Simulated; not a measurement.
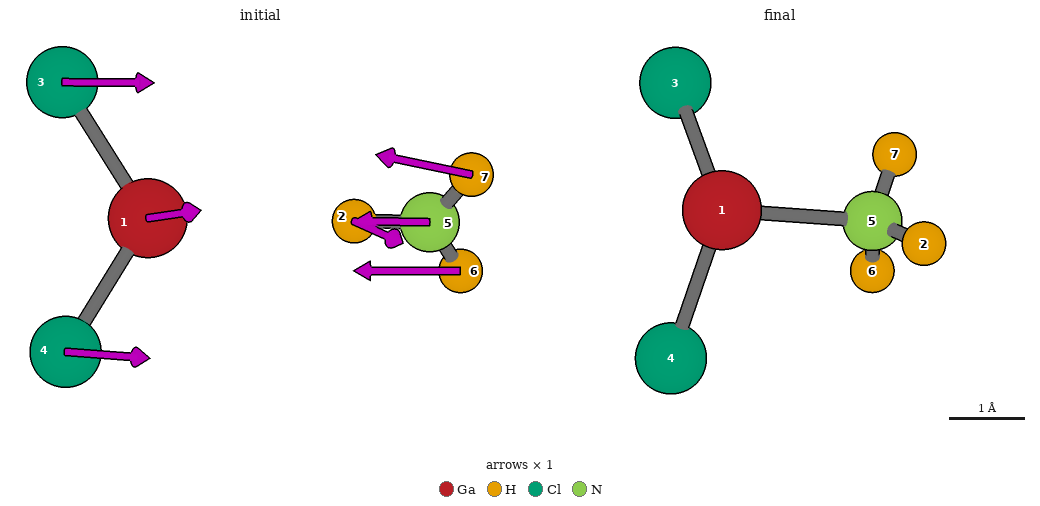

The structure of GaNH3Cl2 (multiplicity 2) before (left) and after (right) a relaxation, at one scale. The purple arrows give the displacements, at their true length.

A ball-and-stick model, seen face on.

The run was meant to prepare an end point of a later path (reaction) calculation, from a guessed geometry; whether the relaxed structure still is that end point isn't judged here.

Level of theory: UHF/def2-SVP. (collinear spin; force threshold 0.03 eV/Å; at most 50 steps)

Describe what moved and what it gained.

The relaxation stopped without meeting its thresholds, so the last structure isn't shown to be converged. It used up its limit of 50 steps. The largest move after the best rigid fit is that of H7, 1.48 Å. By element the largest moves are H 1.48 Å, Cl 1.34 Å, N 1.06 Å, Ga 0.95 Å. Some distances before and after: Ga1–N5 3.795 → 2.165 Å, Ga1–Cl3 2.172 → 2.224 Å, N5–H6 0.993 → 1.010 Å, H2–N5 1.018 → 1.009 Å. New bonds form, among them: Ga1–N5 (3.80 → 2.16 Å). Among the angles between lasting bonds that change: H6–N5–H7 121.0° → 107.7°, H2–N5–H6 119.5° → 107.6°, Cl3–Ga1–Cl4 117.4° → 113.8°. After 43 accepted moves (49 points after the start) the energy has fallen by 141.1 kJ/mol. The largest force component goes from 1.5 to 0.12 eV/Å. The line search rejected the trial steps at points 9, 17, 24, 28, 32, 48 of the run, counted from 0. The forces were under the threshold at step 4 (counted from 0), but the run went on from there.

Limits of the set-up: the start holds two separate molecules, 2.8 Å apart at their closest, whose relative position is a soft coordinate and is computed without a dispersion correction; Hartree-Fock leaves out electron correlation.

The run behind this (7 atoms in its input) lasted 72 s of wall time on 2 threads of Intel Xeon Platinum 8488C (Sapphire Rapids), with a peak memory of 0.3 GiB. The command was `dft run input.yaml --threads 2 --pin off --max-ram 3072MiB --backend cpu --events-out ev --progress --plain --runs-dir out`. The host was shared, and the program was a development build.
